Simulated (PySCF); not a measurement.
**SiH$_{3}$SCl: one change and its effect**

System: SiH$_{3}$SCl (ClH2Si(SH)).
Method of run A: GIAO PBE0/STO-3G NMR shielding, non-relativistic, gas phase (PySCF 2.14.0).

The geometry comes from this level: PBE0-D3(BJ)/def2-SVP. Text and figures count atoms from 1; the logs count them from 0 in places.

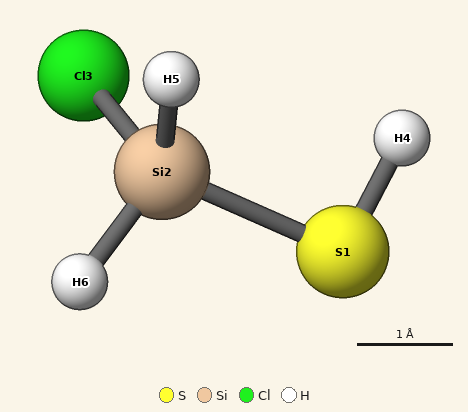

**Figure 1.** The input geometry (ball-and-stick view, seen at a tilt; atoms are numbered from 1 in the order of the input). Bond lengths as drawn: Cl–Si 2.07 Å, H–S 1.35 Å, H–Si 1.48 to 1.49 Å and S–Si 2.13 Å.

### Input file, run A
```
{"job": {"kind": "nmr", "xc": "PBE0", "basis": "STO-3G", "pop": true}, "charge": 0, "multiplicity": 1}
S      1.537710    -0.221915    -0.722513
Si    -0.476729    -0.188478    -0.028754
Cl    -1.272679     1.719865    -0.012842
H      2.033731     0.425936     0.355207
H     -0.578781    -0.709423     1.360107
H     -1.237013    -1.022015    -0.994365
```

The first line tells a small driver script what to run in PySCF; the rest is the geometry in Å.

Command:
```bash
OMP_NUM_THREADS=1 python <driver script> task.json out
```

Hardware: 1 CPU thread, shared host.

### Output (run A)
```
coarse grid: 6736 points
cycle   1  E = -1136.5601103561  dE = -5.124e-01  |g| = 3.592e-01  |ddm| = 2.766e+00
cycle   2  E = -1136.5804610619  dE = -2.035e-02  |g| = 3.199e-01  |ddm| = 1.414e+00
cycle   3  E = -1136.6246870087  dE = -4.423e-02  |g| = 1.572e-02  |ddm| = 6.689e-01
cycle   4  E = -1136.6248464653  dE = -1.595e-04  |g| = 2.633e-03  |ddm| = 5.600e-02
cycle   5  E = -1136.6248504038  dE = -3.939e-06  |g| = 7.325e-04  |ddm| = 8.759e-03
final grid: 51536 points
cycle   6  E = -1136.5896527564  dE = -1.406e-06  |g| = 1.033e-03  |ddm| = 5.861e-03
cycle   7  E = -1136.5896529416  dE = -1.852e-07  |g| = 8.311e-04  |ddm| = 4.179e-03
cycle   8  E = -1136.5896532701  dE = -3.285e-07  |g| = 5.365e-05  |ddm| = 1.884e-03
cycle   9  E = -1136.5896532714  dE = -1.207e-09  |g| = 5.811e-06  |ddm| = 1.070e-04
cycle  10  E = -1136.5896532714  dE = -1.774e-11  |g| = 1.306e-06  |ddm| = 1.585e-05
converged SCF energy = -1136.5896532714

GIAO shielding tensors (ppm)
atom      isotropic    diamagn.    paramagn.     s11        s22        s33       span
  0 S      877.662    1043.264    -165.602    750.142    899.768    983.075    232.933
  1 Si     515.540     868.076    -352.536    407.103    555.395    584.124    177.021
  2 Cl    1189.124    1129.774      59.350   1073.177   1232.899   1261.296    188.118
  3 H       33.792      31.775       2.017     25.726     32.142     43.508     17.782
  4 H       29.549      30.766      -1.217     24.831     27.410     36.405     11.575
  5 H       29.511      30.209      -0.698     24.820     27.313     36.399     11.579
```

For run B the input was changed thus:
```diff
-"basis": "STO-3G"
+"basis": "def2-SVP"
```

How does run B compare with run A?

The total energy of run B is 7777.1 kcal/mol lower, which measures the change of settings and not a stability. The HOMO goes from −4.48 to −7.80 eV. The LUMO goes from 4.02 to 0.34 eV. The dipole moment goes from 2.38 to 1.25 D. Of all shieldings, the largest change is that of Cl3, by −246.5 ppm. The SCF takes 11 iterations against 10. The basis functions go from 30 to 69.

### Output (run B)
```
coarse grid: 6736 points
cycle   1  E = -1148.8417283612  dE =  6.825e-02  |g| = 2.876e-01  |ddm| = 2.295e+00
cycle   2  E = -1148.8369284942  dE =  4.800e-03  |g| = 3.175e-01  |ddm| = 8.163e-01
cycle   3  E = -1148.8679090206  dE = -3.098e-02  |g| = 2.345e-02  |ddm| = 4.479e-01
cycle   4  E = -1148.8680772023  dE = -1.682e-04  |g| = 8.381e-03  |ddm| = 3.818e-02
cycle   5  E = -1148.8681007059  dE = -2.350e-05  |g| = 1.125e-03  |ddm| = 1.197e-02
cycle   6  E = -1148.8681011284  dE = -4.225e-07  |g| = 2.803e-04  |ddm| = 1.826e-03
final grid: 51536 points
cycle   7  E = -1148.9832906579  dE = -6.208e-06  |g| = 3.247e-03  |ddm| = 1.620e-02
cycle   8  E = -1148.9832905170  dE =  1.409e-07  |g| = 3.232e-03  |ddm| = 9.735e-03
cycle   9  E = -1148.9832937935  dE = -3.276e-06  |g| = 1.697e-04  |ddm| = 5.108e-03
cycle  10  E = -1148.9832938033  dE = -9.807e-09  |g| = 4.043e-05  |ddm| = 2.586e-04
cycle  11  E = -1148.9832938038  dE = -4.763e-10  |g| = 1.375e-05  |ddm| = 6.477e-05
converged SCF energy = -1148.9832938038

GIAO shielding tensors (ppm)
atom      isotropic    diamagn.    paramagn.     s11        s22        s33       span
  0 S      722.947    1055.505    -332.558    630.646    729.474    808.721    178.074
  1 Si     405.741     878.379    -472.638    326.664    429.369    461.188    134.524
  2 Cl     942.671    1147.138    -204.467    845.035    948.431   1034.548    189.513
  3 H       30.654      29.893       0.761     23.449     27.810     40.703     17.255
  4 H       25.530      28.588      -3.058     20.622     24.674     31.295     10.673
  5 H       25.765      28.066      -2.301     21.250     24.563     31.482     10.233
```

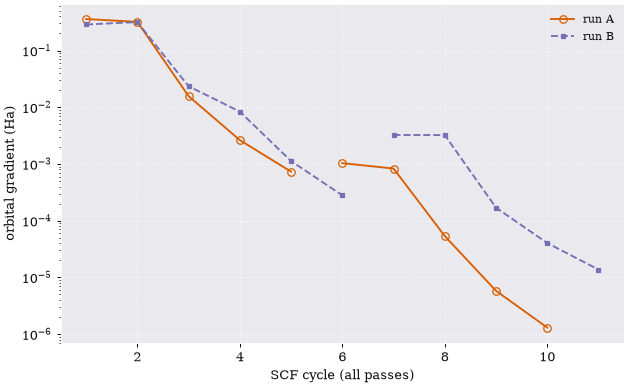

**Figure 2.** Convergence of the two runs: orbital gradient against the SCF cycle. A break in a curve parts two SCF passes (coarse and final grid). Run A takes 10 cycles in all, and run B takes 11.

### The two runs side by side

```csv
quantity,run A,run B
outcome,converged,converged
total energy (hartree),−1136.589653,−1148.983294
HOMO (eV),−4.48,−7.80
LUMO (eV),4.02,0.34
dipole moment (D),2.38,1.25
shielding of S1 (ppm),877.7,722.9
shielding of Si2 (ppm),515.5,405.7
shielding of Cl3 (ppm),1189.1,942.7
shielding of H4 (ppm),33.8,30.7
shielding of H5 (ppm),29.5,25.5
shielding of H6 (ppm),29.5,25.8
SCF iterations,10,11
basis functions,30,69
wall time (shared host),2.6 s,5.5 s
```

Hardware for the timed runs behind this: one thread of Arm Neoverse N1. The machines were shared with other jobs.
